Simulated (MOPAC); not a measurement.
**PM6-DH2 run of C2H2F2 (SMILES F/C=C\F)**

Aim: the vertical ionisation energy of C2H2F2 at PM6-DH2, from 2 runs. 

The calculation is run with MOPAC 23.2.5.

4 further runs of the same task are left out: 4 set aside as unsound or not needed.

## 1. The molecule

C2H2F2: 6 atoms, total charge 0, spin state singlet. SMILES: `F/C=C\F`. Geometry: optimised at PM6-DH2.

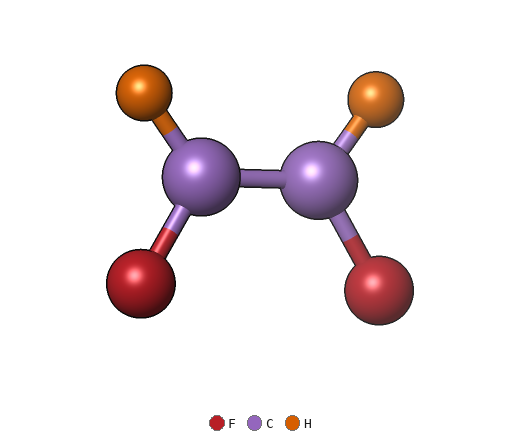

The structure, seen from a chosen angle (fluorine red, carbon purple, hydrogen orange).

## 2. Vibrational wavenumbers at PM6-DH2

Contents of c2h2f2.mop:

```
PM6-DH2 THERMO(298,398,100) FORCE AUX(PRECISION=6) T=10M THREADS=1
C2H2F2

F      0.143918 1    -0.834679 1    -1.494211 1
C      0.412961 1     0.047398 1    -0.529159 1
C     -0.320513 1     0.091930 1     0.584834 1
F     -1.344936 1    -0.744197 1     0.767039 1
H      1.261361 1     0.678469 1    -0.774247 1
H     -0.186464 1     0.766214 1     1.424725 1
```

Launch:

```bash
$ mopac c2h2f2.mop
```

c2h2f2.out (excerpt; [...] marks lines left out):

```text
MOPAC v23.2.5
PM6-DH2 CALCULATION RESULTS
[...]
           Empirical Formula: C2 H2 F2  =     6 atoms
      MOLECULAR POINT GROUP   :   C2v
[...]
 DIPOLE           X         Y         Z       TOTAL
 POINT-CHG.     2.355    -1.414    -0.000     2.747
 HYBRID        -0.422     0.253    -0.000     0.492
 SUM            1.933    -1.161    -0.000     2.255
          GRADIENT NORM =   0.03353
[...]
          ZERO POINT ENERGY      21.631 KCAL/MOL
[...]
 FREQUENCY           229.43         C 2 -- C 3         +27.4% (126.0%)    100.0%
[...]
 FREQUENCY           410.58         C 2 -- C 3         +43.3% (103.2%)      0.0%
[...]
 FREQUENCY          1357.30         C 2 -- C 3         +21.3% ( 64.5%)      0.0%
[...]
 FREQUENCY          1800.04         C 2 -- C 3         +44.4% ( 98.3%)    100.0%
[...]
 FREQUENCY          2722.77         C 3 -- H 6         +49.0% ( 70.9%)     99.9%
[...]
 FREQUENCY          2737.28         C 2 -- H 5         +48.4% ( 70.5%)    100.0%
[...]
   TEMP. (K)   PARTITION FUNCTION   H.O.F.    ENTHALPY  HEAT CAPACITY ENTROPY
                                   KCAL/MOL   CAL/MOLE    CAL/K/MOL  CAL/K/MOL
 298.00  VIB.     0.1889D+01                   714.9389     6.1130     3.6626
         ROT.     0.1783D+05                   888.2803     2.9808    22.4328
         INT.     0.3367D+05                  1603.2192     9.0939    26.0955
         TRA.     0.4954D+27                  1480.4672     4.9680    38.3871
         TOT.                      -76.742    3083.6864    14.0619    64.4825
 298.00  VIB.     0.1889D+01                   714.9389     6.1130     3.6626
         ROT.     0.1783D+05                   888.2803     2.9808    22.4328
[...]
           FORCE CONSTANT IN CARTESIAN COORDINATES (Millidynes/A)
    ATOM   CHEMICAL       X               Y               Z
   NUMBER   SYMBOL  FORCE CONSTANT  FORCE CONSTANT  FORCE CONSTANT
      1       F        7.708065        0.741567        0.263905
      2       C       10.598827       11.889456        1.719246
      3       C        9.249581       13.238702        1.719246
      4       F        2.226119        6.223514        0.263905
      5       H        1.279433        3.689496        0.319186
      6       H        4.123607        0.845322        0.319186
[...]
 * JOB ENDED NORMALLY *
[...]
```

Wall time 0.06 s (1 thread of Arm Neoverse V1, shared host).

## 3. The doublet cation: a single-point energy at PM6-DH2

Contents of input.mop:

```
1SCF DISP DOUBLET CHARGE=1 PM6-DH2 AUX(PRECISION=6) T=10M THREADS=1
C2H2F2 energy

F 0.143918 1 -0.834679 1 -1.494211 1
C 0.412961 1 0.047398 1 -0.529159 1
C -0.320513 1 0.091930 1 0.584834 1
F -1.344936 1 -0.744197 1 0.767039 1
H 1.261361 1 0.678469 1 -0.774247 1
H -0.186464 1 0.766214 1 1.424725 1
```

Launch:

```bash
$ mopac input.mop
```

input.out (excerpt; [...] marks lines left out):

```text
MOPAC v23.2.5
PM6-DH2 CALCULATION RESULTS
[...]
           Empirical Formula: C2 H2 F2  =     6 atoms
      MOLECULAR POINT GROUP   :   C2v
[...]
     SCF FIELD WAS ACHIEVED
[...]
                              SUM =        166.23849 KCAL/MOL = FINAL HEAT OF FORMATION
          TOTAL ENERGY            =      -1202.97677 EV
          ELECTRONIC ENERGY       =      -2661.14193 EV
          CORE-CORE REPULSION     =       1458.16516 EV
          COSMO AREA              =         86.95 SQUARE ANGSTROMS
          COSMO VOLUME            =         69.02 CUBIC ANGSTROMS
          IONIZATION POTENTIAL    =         18.770743 EV
          ALPHA SOMO LUMO (EV)    =        -18.771 -7.995
          BETA  SOMO LUMO (EV)    =        -21.231-10.272
          NO. OF ALPHA ELECTRONS  =         12
          NO. OF BETA  ELECTRONS  =         11
          MOLECULAR WEIGHT        =         64.0346         POINT GROUP:  C2v
[...]
                             CARTESIAN COORDINATES
   1    F        0.143918000    -0.834679000    -1.494211000
   2    C        0.412961000     0.047398000    -0.529159000
   3    C       -0.320513000     0.091930000     0.584834000
   4    F       -1.344936000    -0.744197000     0.767039000
   5    H        1.261361000     0.678469000    -0.774247000
   6    H       -0.186464000     0.766214000     1.424725000
           Empirical Formula: C2 H2 F2  =     6 atoms
      MOLECULAR POINT GROUP   :   C2v
[...]
              NET ATOMIC CHARGES AND DIPOLE CONTRIBUTIONS
  ATOM NO.   TYPE          CHARGE      No. of ELECS.   s-Pop       p-Pop
    1          F           0.044193        6.9558     1.97390     4.98191
    2          C           0.213908        3.7861     1.20058     2.58551
    3          C           0.213894        3.7861     1.20058     2.58553
    4          F           0.044183        6.9558     1.97389     4.98192
    5          H           0.241917        0.7581     0.75808
    6          H           0.241905        0.7581     0.75810
 DIPOLE           X         Y         Z       TOTAL
 POINT-CHG.     2.636     3.502     1.595     4.665
 HYBRID        -0.274    -0.364    -0.166     0.485
 SUM            2.362     3.138     1.430     4.179
[...]
                    (S**2)  =    0.751383
[...]
 * JOB ENDED NORMALLY *
[...]
```

Run time: 0.02 s. Hardware: 1 thread of Arm Neoverse V1, shared host.

## 4. Outcome

Level: PM6-DH2.

```
                                          quantity           value
                 run 2, PM6-DH2: heat of formation  -76.7 kcal/mol
        run 2, PM6-DH2: lowest harmonic wavenumber        229 cm⁻¹
       run 2, PM6-DH2: highest harmonic wavenumber       2737 cm⁻¹
                 run 2, PM6-DH2: zero-point energy     90.5 kJ/mol
                      doublet cation: total energy    -44.20858 Eh
        doublet cation: HOMO energy (over α and β)       -18.77 eV
                 doublet cation: dispersion energy    -0.45 kJ/mol
                 doublet cation: heat of formation  166.2 kcal/mol
                              doublet cation: ⟨S²⟩           0.751
vertical ionisation energy (to the doublet cation)       10.537 eV
```

**Reading.** The vertical ionisation energy comes to 10.54 eV (1017 kJ/mol). All 12 modes (run 2, PM6-DH2) are real, so the shape is a minimum at this level.
